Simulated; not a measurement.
## SnH$_{4}$ClO$_{2}$: geometry relaxation (part 1 of 3)

The run: geometry relaxation of SnH$_{4}$ClO$_{2}$, multiplicity 2. Method and program: UKS B3LYP-D4/def2-SVP.

The run did not end well. It belongs to a series of runs on one base structure; here: end point A relaxed.

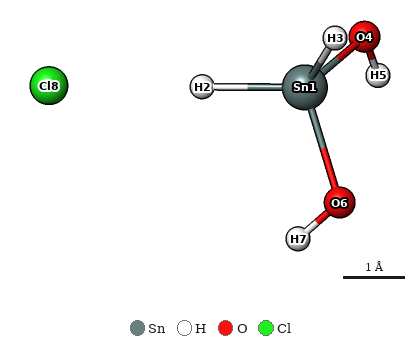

**Figure 1.** The structure as given in the input (ball-and-stick view, seen at a tilt; atoms are numbered from 1 in the order of the input). Sticks mark near contacts.

What the run reported:

```csv
quantity,value
outcome,not converged
hardware,"4 threads of AMD EPYC (Zen 3), 32 GiB of memory available, shared host"
wall time,3.3 min (CPU time 12 min)
peak memory,0.33 GiB
```

The run did not converge: “geometry relaxation did not converge after 50 steps: max|allowed force component| = 3.78e-1 eV/Å (threshold 3.0e-2). Raise `relax.max_steps` over both its present limit and 50, loosen `relax.f_tol`, or start from a geometry closer to equilibrium …” Its last values aren't those of a finished run.

Input:
```yaml
crystal:
  periodic: [false, false, false]
  atoms:
    - { symbol: Sn, position_ang: [0.056887, -0.004144, -0.028395] }
    - { symbol: H, position_ang: [-0.038134, 0.027969, 1.707159] }
    - { symbol: H, position_ang: [1.614407, 0.033837, -0.727213] }
    - { symbol: O, position_ang: [-0.919799, 1.570256, -0.752568] }
    - { symbol: H, position_ang: [-1.863391, 1.390067, -0.875999] }
    - { symbol: O, position_ang: [-0.909967, -1.632291, -0.647784] }
    - { symbol: H, position_ang: [-1.402444, -2.053468, 0.070766] }
    - { symbol: Cl, position_ang: [-0.001961, -0.028626, 4.263833] }
magnetization:
  spin_polarized: true
  initial_magnetization: 1
basis:
  gaussian: { orbitals: def2-SVP }
hamiltonian:
  xc: b3lyp
  dispersion: d4
relax:
  f_tol: 0.03
  max_steps: 50
```

Run as:
```bash
dft run input.yaml --threads 4 --pin off --max-ram 5120MiB --backend cpu --events-out ev --progress --plain --runs-dir out
```

Log:
```
The last accepted step is kept in [file] (removed where the run ends without a failure and the disk answers)
Engine: dft, x86_64-unknown-linux-gnu
Functional definition: B3LYP
  parameter a0 = 0.2
  parameter ax = 0.72
  parameter ac = 0.81
  exchange = (1 - a0 - ax)*slater_x + ax*b88_x + a0*exact_x
  correlation = (1 - ac)*vwn_rpa_c + ac*lyp_c
1034 factors; integrals over basis functions are off by at most 3.7e-4 eV
mean field evaluation 1: about -22496.7053 eV, gradient 5.3e1 eV
mean field evaluation 2: about -22428.8435 eV, gradient 1.3e2 eV
mean field evaluation 4: about -22506.6446 eV, gradient 7.0e0 eV
mean field evaluation 8: about -22506.8446 eV, gradient 1.4e-1 eV
mean field evaluation 16: about -22506.8449 eV, gradient 6.3e-3 eV
mean field evaluation 32: about -22506.8449 eV, gradient 6.0e-5 eV
mean field -22506.84491573 eV, -827.1112949657 hartree, gradient 5.9e-6 eV, S^2 0.752294; 4 other end points of the search recorded, 0 dependent functions left out
the calculation of the forces begins
reference -22506.84519156 eV, -827.1113051024 hartree; 30, 29 occupied and 62, 63 virtual orbitals, 1034 factors
relax step   1: F+E_penalty+E_count = -22507.04627194 eV  Δ(F+E_penalty+E_count) = +0.000e0 eV  max|allowed force component| = 3.492e-1 eV/Å  Δτ_max = 0.0000 Å  (118 SCF iters, accepted)
these checks for a lower state are left out or cut short: starts, cluster_reference, orbital_swaps, neighbouring_geometries, increment
1034 factors; integrals over basis functions are off by at most 3.7e-4 eV
mean field evaluation 64: about -22506.8934 eV, gradient 7.6e-6 eV
mean field -22506.89344631 eV, -827.1130784317 hartree, gradient 7.6e-6 eV, S^2 0.752604; 0 other end points of the search recorded, 0 dependent functions left out
[... from here on the field's lines of each further geometry are left out, up to the last ...]
relax step   2: F+E_penalty+E_count = -22507.09920878 eV  Δ(F+E_penalty+E_count) = -5.294e-2 eV  max|allowed force component| = 4.779e-1 eV/Å  Δτ_max = 0.1133 Å  (58 SCF iters, accepted)
relax step   3: F+E_penalty+E_count = -22507.17678964 eV  Δ(F+E_penalty+E_count) = -7.758e-2 eV  max|allowed force component| = 5.716e-1 eV/Å  Δτ_max = 0.1409 Å  (46 SCF iters, accepted)
relax step   4: F+E_penalty+E_count = -22507.35855365 eV  Δ(F+E_penalty+E_count) = -1.818e-1 eV  max|allowed force component| = 7.955e-1 eV/Å  Δτ_max = 0.1978 Å  (42 SCF iters, accepted)
relax step   5: F+E_penalty+E_count = -22507.68506990 eV  Δ(F+E_penalty+E_count) = -3.265e-1 eV  max|allowed force component| = 1.498e0 eV/Å  Δτ_max = 0.1945 Å  (36 SCF iters, accepted)
relax step   6: F+E_penalty+E_count = -22508.02777966 eV  Δ(F+E_penalty+E_count) = -3.427e-1 eV  max|allowed force component| = 1.764e0 eV/Å  Δτ_max = 0.1949 Å  (37 SCF iters, accepted)
relax step   7: F+E_penalty+E_count = -22508.19600680 eV  Δ(F+E_penalty+E_count) = -1.682e-1 eV  max|allowed force component| = 4.296e-1 eV/Å  Δτ_max = 0.1941 Å  (35 SCF iters, accepted)
relax step   8: F+E_penalty+E_count = -22508.24643773 eV  Δ(F+E_penalty+E_count) = -5.043e-2 eV  max|allowed force component| = 3.260e-1 eV/Å  Δτ_max = 0.1999 Å  (33 SCF iters, accepted)
relax step   9: F+E_penalty+E_count = -22508.25625699 eV  Δ(F+E_penalty+E_count) = -9.819e-3 eV  max|allowed force component| = 3.115e-1 eV/Å  Δτ_max = 0.1677 Å  (34 SCF iters, accepted)
relax step  10: F+E_penalty+E_count = -22508.18714713 eV  Δ(F+E_penalty+E_count) = +6.911e-2 eV  max|allowed force component| = 1.356e0 eV/Å  Δτ_max = 0.0946 Å  (34 SCF iters, rejected (line search))
relax step  11: F+E_penalty+E_count = -22508.25680679 eV  Δ(F+E_penalty+E_count) = -5.498e-4 eV  max|allowed force component| = 5.344e-1 eV/Å  Δτ_max = 0.0463 Å  (34 SCF iters, accepted)
relax step  12: F+E_penalty+E_count = -22508.26904360 eV  Δ(F+E_penalty+E_count) = -1.224e-2 eV  max|allowed force component| = 3.142e-1 eV/Å  Δτ_max = 0.1000 Å  (33 SCF iters, accepted)
relax step  13: F+E_penalty+E_count = -22508.27874470 eV  Δ(F+E_penalty+E_count) = -9.701e-3 eV  max|allowed force component| = 7.357e-2 eV/Å  Δτ_max = 0.1500 Å  (34 SCF iters, accepted)
relax step  14: F+E_penalty+E_count = -22508.27847361 eV  Δ(F+E_penalty+E_count) = +2.711e-4 eV  max|allowed force component| = 2.376e-1 eV/Å  Δτ_max = 0.0667 Å  (34 SCF iters, rejected (line search))
relax step  15: F+E_penalty+E_count = -22508.28143853 eV  Δ(F+E_penalty+E_count) = -2.694e-3 eV  max|allowed force component| = 5.750e-2 eV/Å  Δτ_max = 0.0325 Å  (34 SCF iters, accepted)
relax step  16: F+E_penalty+E_count = -22508.28656975 eV  Δ(F+E_penalty+E_count) = -5.131e-3 eV  max|allowed force component| = 1.129e-1 eV/Å  Δτ_max = 0.0995 Å  (33 SCF iters, accepted)
relax step  17: F+E_penalty+E_count = -22508.28913181 eV  Δ(F+E_penalty+E_count) = -2.562e-3 eV  max|allowed force component| = 3.533e-1 eV/Å  Δτ_max = 0.1463 Å  (32 SCF iters, accepted)
relax step  18: F+E_penalty+E_count = -22508.29471508 eV  Δ(F+E_penalty+E_count) = -5.583e-3 eV  max|allowed force component| = 2.631e-1 eV/Å  Δτ_max = 0.1019 Å  (32 SCF iters, accepted)
relax step  19: F+E_penalty+E_count = -22508.29732915 eV  Δ(F+E_penalty+E_count) = -2.614e-3 eV  max|allowed force component| = 2.020e-1 eV/Å  Δτ_max = 0.0327 Å  (34 SCF iters, accepted)
relax step  20: F+E_penalty+E_count = -22508.30859727 eV  Δ(F+E_penalty+E_count) = -1.127e-2 eV  max|allowed force component| = 3.194e-1 eV/Å  Δτ_max = 0.1924 Å  (34 SCF iters, accepted)
relax step  21: F+E_penalty+E_count = -22508.31279881 eV  Δ(F+E_penalty+E_count) = -4.202e-3 eV  max|allowed force component| = 5.709e-1 eV/Å  Δτ_max = 0.1900 Å  (33 SCF iters, accepted)
relax step  22: F+E_penalty+E_count = -22508.31366386 eV  Δ(F+E_penalty+E_count) = -8.651e-4 eV  max|allowed force component| = 8.975e-1 eV/Å  Δτ_max = 0.1784 Å  (34 SCF iters, accepted)
relax step  23: F+E_penalty+E_count = -22508.32497064 eV  Δ(F+E_penalty+E_count) = -1.131e-2 eV  max|allowed force component| = 7.534e-1 eV/Å  Δτ_max = 0.0341 Å  (33 SCF iters, accepted)
relax step  24: F+E_penalty+E_count = -22508.35509595 eV  Δ(F+E_penalty+E_count) = -3.013e-2 eV  max|allowed force component| = 1.326e-1 eV/Å  Δτ_max = 0.1980 Å  (32 SCF iters, accepted)
relax step  25: F+E_penalty+E_count = -22508.36766447 eV  Δ(F+E_penalty+E_count) = -1.257e-2 eV  max|allowed force component| = 1.962e-1 eV/Å  Δτ_max = 0.1952 Å  (35 SCF iters, accepted)
relax step  26: F+E_penalty+E_count = -22508.34813256 eV  Δ(F+E_penalty+E_count) = +1.953e-2 eV  max|allowed force component| = 1.185e0 eV/Å  Δτ_max = 0.1928 Å  (34 SCF iters, rejected (line search))
relax step  27: F+E_penalty+E_count = -22508.37983933 eV  Δ(F+E_penalty+E_count) = -1.217e-2 eV  max|allowed force component| = 9.861e-2 eV/Å  Δτ_max = 0.0964 Å  (32 SCF iters, accepted)
relax step  28: F+E_penalty+E_count = -22508.38223991 eV  Δ(F+E_penalty+E_count) = -2.401e-3 eV  max|allowed force component| = 5.528e-1 eV/Å  Δτ_max = 0.0977 Å  (32 SCF iters, accepted)
relax step  29: F+E_penalty+E_count = -22508.39972337 eV  Δ(F+E_penalty+E_count) = -1.748e-2 eV  max|allowed force component| = 4.349e-2 eV/Å  Δτ_max = 0.1369 Å  (33 SCF iters, accepted)
relax step  30: F+E_penalty+E_count = -22508.38574229 eV  Δ(F+E_penalty+E_count) = +1.398e-2 eV  max|allowed force component| = 1.209e0 eV/Å  Δτ_max = 0.1951 Å  (34 SCF iters, rejected (line search))
relax step  31: F+E_penalty+E_count = -22508.40652160 eV  Δ(F+E_penalty+E_count) = -6.798e-3 eV  max|allowed force component| = 6.048e-2 eV/Å  Δτ_max = 0.0972 Å  (33 SCF iters, accepted)
relax step  32: F+E_penalty+E_count = -22508.41041341 eV  Δ(F+E_penalty+E_count) = -3.892e-3 eV  max|allowed force component| = 2.448e-1 eV/Å  Δτ_max = 0.0976 Å  (34 SCF iters, accepted)
relax step  33: F+E_penalty+E_count = -22508.41190702 eV  Δ(F+E_penalty+E_count) = -1.494e-3 eV  max|allowed force component| = 3.168e-1 eV/Å  Δτ_max = 0.0794 Å  (34 SCF iters, accepted)
relax step  34: F+E_penalty+E_count = -22508.41415418 eV  Δ(F+E_penalty+E_count) = -2.247e-3 eV  max|allowed force component| = 2.248e-1 eV/Å  Δτ_max = 0.0621 Å  (34 SCF iters, accepted)
relax step  35: F+E_penalty+E_count = -22508.41646506 eV  Δ(F+E_penalty+E_count) = -2.311e-3 eV  max|allowed force component| = 1.240e-1 eV/Å  Δτ_max = 0.0457 Å  (33 SCF iters, accepted)
relax step  36: F+E_penalty+E_count = -22508.41790373 eV  Δ(F+E_penalty+E_count) = -1.439e-3 eV  max|allowed force component| = 6.305e-2 eV/Å  Δτ_max = 0.0308 Å  (34 SCF iters, accepted)
relax step  37: F+E_penalty+E_count = -22508.41869646 eV  Δ(F+E_penalty+E_count) = -7.927e-4 eV  max|allowed force component| = 4.785e-2 eV/Å  Δτ_max = 0.0361 Å  (33 SCF iters, accepted)
relax step  38: F+E_penalty+E_count = -22508.41906517 eV  Δ(F+E_penalty+E_count) = -3.687e-4 eV  max|allowed force component| = 6.426e-2 eV/Å  Δτ_max = 0.0261 Å  (34 SCF iters, accepted)
relax step  39: F+E_penalty+E_count = -22508.41930652 eV  Δ(F+E_penalty+E_count) = -2.413e-4 eV  max|allowed force component| = 6.770e-2 eV/Å  Δτ_max = 0.0191 Å  (34 SCF iters, accepted)
relax step  40: F+E_penalty+E_count = -22508.41975085 eV  Δ(F+E_penalty+E_count) = -4.443e-4 eV  max|allowed force component| = 9.440e-2 eV/Å  Δτ_max = 0.0389 Å  (34 SCF iters, accepted)
relax step  41: F+E_penalty+E_count = -22508.41133153 eV  Δ(F+E_penalty+E_count) = +8.419e-3 eV  max|allowed force component| = 7.699e-1 eV/Å  Δτ_max = 0.1623 Å  (34 SCF iters, rejected (line search))
relax step  42: F+E_penalty+E_count = -22508.42188004 eV  Δ(F+E_penalty+E_count) = -2.129e-3 eV  max|allowed force component| = 1.368e-1 eV/Å  Δτ_max = 0.0812 Å  (34 SCF iters, accepted)
relax step  43: F+E_penalty+E_count = -22508.42603973 eV  Δ(F+E_penalty+E_count) = -4.160e-3 eV  max|allowed force component| = 2.927e-1 eV/Å  Δτ_max = 0.0975 Å  (34 SCF iters, accepted)
relax step  44: F+E_penalty+E_count = -22508.43427719 eV  Δ(F+E_penalty+E_count) = -8.237e-3 eV  max|allowed force component| = 7.322e-1 eV/Å  Δτ_max = 0.1459 Å  (33 SCF iters, accepted)
relax step  45: F+E_penalty+E_count = -22508.46950904 eV  Δ(F+E_penalty+E_count) = -3.523e-2 eV  max|allowed force component| = 1.102e0 eV/Å  Δτ_max = 0.1951 Å  (34 SCF iters, accepted)
relax step  46: F+E_penalty+E_count = -22508.54830481 eV  Δ(F+E_penalty+E_count) = -7.880e-2 eV  max|allowed force component| = 1.301e0 eV/Å  Δτ_max = 0.1911 Å  (35 SCF iters, accepted)
relax step  47: F+E_penalty+E_count = -22508.64337015 eV  Δ(F+E_penalty+E_count) = -9.507e-2 eV  max|allowed force component| = 9.254e-1 eV/Å  Δτ_max = 0.1955 Å  (34 SCF iters, accepted)
relax step  48: F+E_penalty+E_count = -22508.70828358 eV  Δ(F+E_penalty+E_count) = -6.491e-2 eV  max|allowed force component| = 1.115e0 eV/Å  Δτ_max = 0.1943 Å  (35 SCF iters, accepted)
the calculation of the forces begins
reference -22508.46017024 eV, -827.1706544742 hartree; 30, 29 occupied and 62, 63 virtual orbitals, 1036 factors
relax step  49: F+E_penalty+E_count = -22508.74549163 eV  Δ(F+E_penalty+E_count) = -3.721e-2 eV  max|allowed force component| = 9.217e-1 eV/Å  Δτ_max = 0.1935 Å  (33 SCF iters, accepted)
these checks for a lower state are left out or cut short: starts, cluster_reference, orbital_swaps, neighbouring_geometries, increment
1036 factors; integrals over basis functions are off by at most 9.2e-4 eV
mean field -22508.48181285 eV, -827.1714498252 hartree, gradient 1.7e-5 eV, S^2 0.754833; 0 other end points of the search recorded, 0 dependent functions left out
the calculation of the forces begins
reference -22508.48205501 eV, -827.1714587245 hartree; 30, 29 occupied and 62, 63 virtual orbitals, 1036 factors
relax step  50: F+E_penalty+E_count = -22508.76847829 eV  Δ(F+E_penalty+E_count) = -2.299e-2 eV  max|allowed force component| = 3.781e-1 eV/Å  Δτ_max = 0.0880 Å  (34 SCF iters, accepted)
```

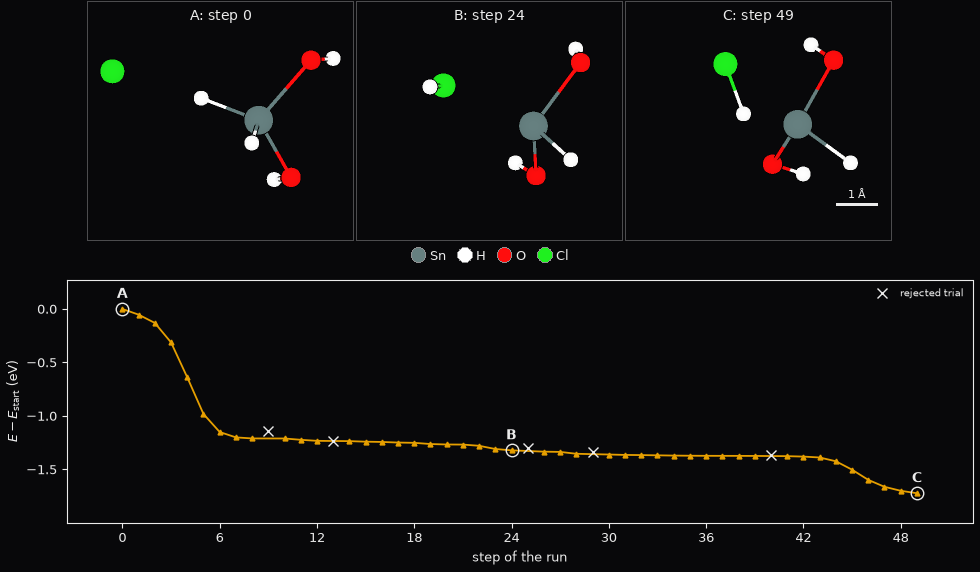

**Figure 2.** Frames of the relaxation (ball-and-stick view, seen at a tilt) above the curves, on which the letters mark them (the first geometry is step 0 here and step 1 in the log).

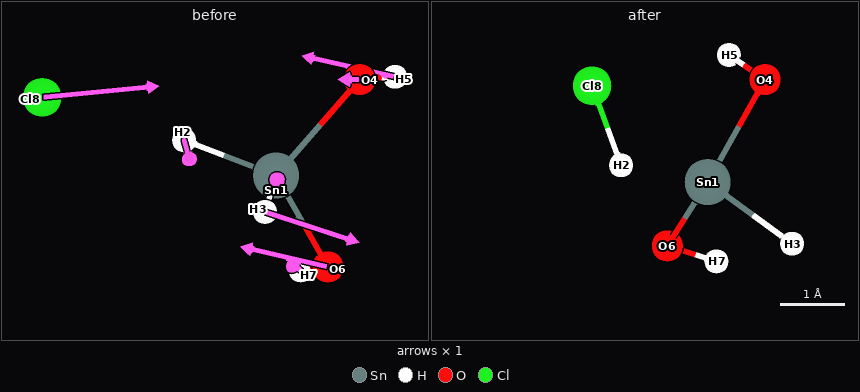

**Figure 3.** Before (left) and after (right) the relaxation, at one scale (ball-and-stick view, seen at a tilt). The pink arrows give the displacements, at true length. The relaxation stopped without meeting its thresholds, so the last structure isn't shown to be converged. Cl8 moves most after the best rigid fit: 1.89 Å. By element the largest moves are Cl 1.89 Å, H 1.61 Å, O 1.46 Å, Sn 0.75 Å. Distances before and after: H2–Cl8 2.558 → 1.352 Å, Sn1–H2 1.738 → 2.832 Å, Sn1–O6 1.992 → 2.071 Å, Sn1–H3 1.708 → 1.762 Å. New bonds form: H2–Cl8 (2.56 → 1.35 Å). Bonds break: Sn1–H2 (1.74 → 2.83 Å). Among the angles that change: O4–Sn1–O6 107.2° → 101.5°, H3–Sn1–O6 109.5° → 106.0°, Sn1–O4–H5 112.2° → 109.7°. The energy falls by 1.722 eV in 49 geometry steps. The largest force component goes from 0.35 to 0.38 eV/Å. The line search rejected the trial steps at points 9, 13, 25, 29, 40 (counted from 0) and went back. (Atoms are counted from 1 in the order of the input.)
